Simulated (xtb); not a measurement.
**GFN1-xTB (symmetry threshold 0.3) run of C2H5AlFN**

Aim: the harmonic vibrations of C2H5AlFN. 

The results are computed with xtb 6.7.1 later snapshot.

5 further runs of the same task are left out: 5 set aside as unsound or not needed.

### 1 Starting point

The species is C2H5AlFN (10 atoms), meant as a singlet with charge 0. The shape was relaxed beforehand at GFN1-xTB.

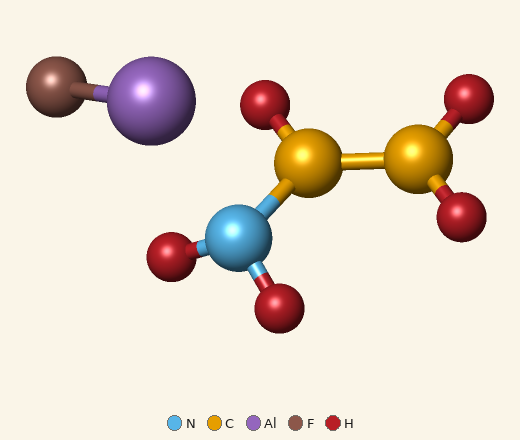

Viewed from a chosen angle; nitrogen blue, carbon amber, aluminium purple, fluorine brown, hydrogen red.

### 2 The harmonic vibrations at GFN1-xTB (symmetry threshold 0.3)

xtb.inp reads:

```
$symmetry
   desy=0.3
$end
```

geom.xyz reads:

```xyz
10

N     -0.956291    -0.057759     0.000798
C      0.404908    -0.396426     0.132578
C      1.107519    -0.181156     1.236369
Al    -0.632597     1.813104    -1.514622
F     -0.748418     0.592513    -2.757744
H     -1.430317    -0.067673     0.894177
H     -1.414090    -0.691388    -0.642248
H      0.853084    -0.801776    -0.771628
H      2.156540    -0.433324     1.287221
H      0.659673     0.223863     2.135099
```

Command:

```sh
xtb --hess --gfn 1 -I xtb.inp --parallel 1 -- geom.xyz | tee run.log
```

Log:

```text
* xtb version 6.7.1
[...]
          :  # basis functions                  36          :
[...]
          :  # electrons                        28          :
[...]
          :  Hamiltonian                  GFN1-xTB          :
[...]
          :  net charge                          0          :
          :  unpaired electrons                  0          :
[...]
   *** convergence criteria satisfied after 10 iterations ***
[...]
         ::                     SUMMARY                     ::
         :::::::::::::::::::::::::::::::::::::::::::::::::::::
         :: total energy             -16.644562541149 Eh    ::
         :: gradient norm              0.000056194635 Eh/a0 ::
         :: HOMO-LUMO gap              4.484560152017 eV    ::
         ::.................................................::
         :: SCC energy               -16.796592377165 Eh    ::
         :: -> electrostatic           0.052391386040 Eh    ::
         :: repulsion energy           0.155380334952 Eh    ::
         :: dispersion energy         -0.003350498936 Eh    ::
         :: halogen bond corr.         0.000000000000 Eh    ::
         :: add. restraining           0.000000000000 Eh    ::
         :: total charge               0.000000000000 e     ::
         :::::::::::::::::::::::::::::::::::::::::::::::::::::
[...]
        14        2.0000           -0.4068949             -11.0722 (HOMO)
        15                         -0.2420904              -6.5876 (LUMO)
[...]
     #   Z sym  total        # sym  WBO       # sym  WBO       # sym  WBO
 ---------------------------------------------------------------------------
     1   7      3.264 --     2      1.057     6      0.937     7      0.917
                             4      0.236
     2   6      3.959 --     3      1.890     1      1.057     8      0.957
     3   6      3.986 --     2      1.890     9      0.976    10      0.974
     4  13      1.333 --     5      1.000     1      0.236
     5   9      1.025 --     4      1.000
     6   1      0.961 --     1      0.937
     7   1      0.959 --     1      0.917
     8   1      1.000 --     2      0.957
     9   1      1.004 --     3      0.976
    10   1      1.000 --     3      0.974
 ---------------------------------------------------------------------------
[...]
 projected vibrational frequencies (cm⁻¹)
eigval :       -0.00    -0.00    -0.00     0.00     0.00     0.00
eigval :       31.00    52.69    80.21   143.03   217.94   368.73
eigval :      459.17   547.26   631.57   804.19   883.95   937.62
Molecule has no symmetry elements
It seems to be the C1 point group
eigval :      967.10  1049.58  1221.65  1265.48  1385.32  1519.67
eigval :     1703.63  3066.87  3103.27  3162.19  3431.93  3509.36
 reduced masses (amu)
[...]
         ::                  THERMODYNAMIC                  ::
         :::::::::::::::::::::::::::::::::::::::::::::::::::::
         :: total free energy         -16.607483798212 Eh   ::
         ::.................................................::
         :: total energy              -16.644562541149 Eh   ::
         :: zero point energy           0.069583024039 Eh   ::
         :: G(RRHO) w/o ZPVE           -0.032504281102 Eh   ::
         :: G(RRHO) contrib.            0.037078742937 Eh   ::
         :::::::::::::::::::::::::::::::::::::::::::::::::::::
[...]
          | TOTAL ENERGY              -16.644562541149 Eh   |
          | TOTAL ENTHALPY            -16.566308005811 Eh   |
          | TOTAL FREE ENERGY         -16.607483798212 Eh   |
          | GRADIENT NORM               0.000056197840 Eh/α |
[...]
```

Standard error:

```text
normal termination of xtb
```

Wall time 0.31 s (1 thread of Arm Neoverse V2, shared host).

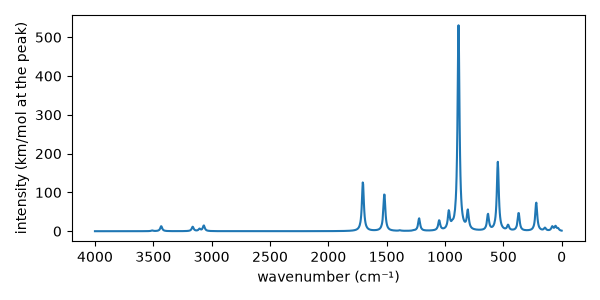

Harmonic infrared spectrum, unscaled, lines broadened by 10 cm⁻¹.

### 3 Results

Level: GFN1-xTB (symmetry threshold 0.3).

| quantity | value |
| --- | --- |
| total energy | -16.64456 Eh |
| dipole moment | 4.36 D |
| HOMO energy | -11.07 eV |
| LUMO energy | -6.59 eV |
| HOMO–LUMO gap | 4.48 eV |
| dispersion energy | -8.80 kJ/mol |
| lowest harmonic wavenumber | 31 cm⁻¹ |
| highest harmonic wavenumber | 3509 cm⁻¹ |
| zero-point energy | 182.7 kJ/mol |

All 24 modes are real, so the shape is a minimum at this level.
